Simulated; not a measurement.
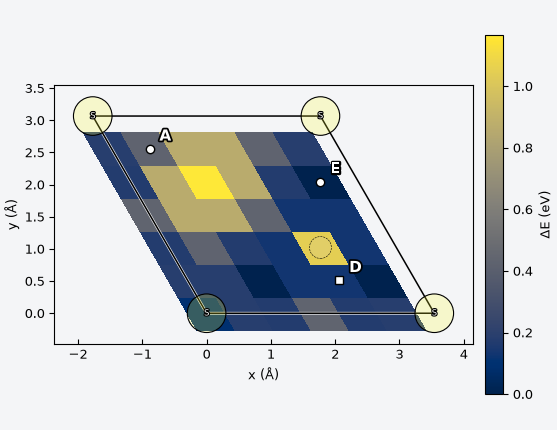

C on a two-dimensional sheet of PtS₂ of the 1T type (3 atoms of substrate and one adsorbate in a 1 × 1 cell). 
- C is moved over the surface cell; relaxed at each place: the height of the adsorbate's atoms; substrate rigid; the origin of the map has the adsorbate above S2.
- Places are given modulo a cell vector. The map is drawn in real space over the plane of the surface.
- Grid: 6 × 6 points; 10 points were computed and 26 follow by symmetry.
- All energies are given in eV relative to the lowest grid point.
- Energies and slopes of some neighbouring points disagree (a jump in structure or state, or too coarse a mesh). The magnetic moment jumps between some neighbouring points. With one adsorbate in each 1 × 1 cell, its nearest image is 3.5 Å away, so neighbouring adsorbates interact.
- These are results of DFT PBE+D3(BJ), scalar-relativistic, plane waves, PAW, not measurements. Settings: cutoff 420 eV, k-mesh 9×9×1, gaussian smearing 0.05 eV, spin-polarised.

Drawn: one coloured cell a grid point, labelled circles for the atoms of the top layer and small ones for the second layer, the outline of one cell of the plane, lettered points.

> Is D the lowest point of the computed grid?

No. D lies 0.13 eV above the lowest grid point, which is at (2/6, 1/6) of the cell vectors [nearest 1 S at 1.60 Å].

> Rank the lettered points by energy, lowest first.

E (0.00 eV), D (0.13 eV), A (0.43 eV).

PAW datasets: the set soft_1.

Time and hardware: a run of the calculation behind this (4 atoms in its input) needed 38 min of wall time on one thread of Arm Neoverse V1. Command: `dft run input.yaml --threads 1 --pin off --max-ram 3072MiB --backend cpu --events-out ev --progress --plain --runs-dir out`. The host was shared, so the time is rough. The program was a development build.
